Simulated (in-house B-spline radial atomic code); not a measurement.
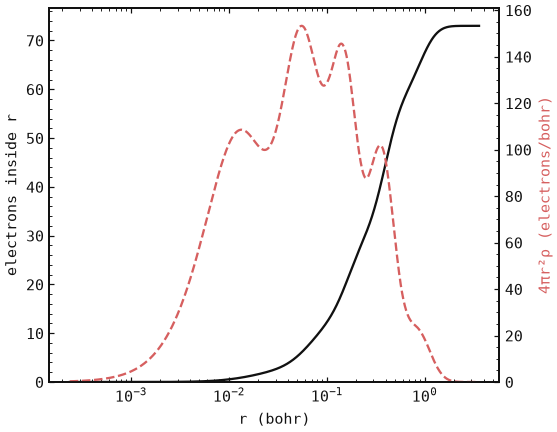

The polonium ion Po¹¹⁺; electrons: [Xe] 4f14 5d5 (high spin). The calculation used an in-house B-spline radial code at this level: non-relativistic Hartree-Fock, spin-polarised, average of configuration, point nucleus, basis-set limit.

The plot shows the number of electrons inside radius r (solid) and the radial density 4πr²ρ (dashed).

Q: Describe it and give its main numbers.

Answer: The count levels off at 73 electrons. Half of them lie within 0.317 bohr, 90 % within 0.912 bohr and 99 % within 1.49 bohr. The radial density has minima at 0.023, 0.093 and 0.25 bohr, where the count stands at 1.9, 11.3 and 30.7; these part the shells that the density resolves.

The calculation behind this took 0.38 s of wall time on one thread (processor not recorded).
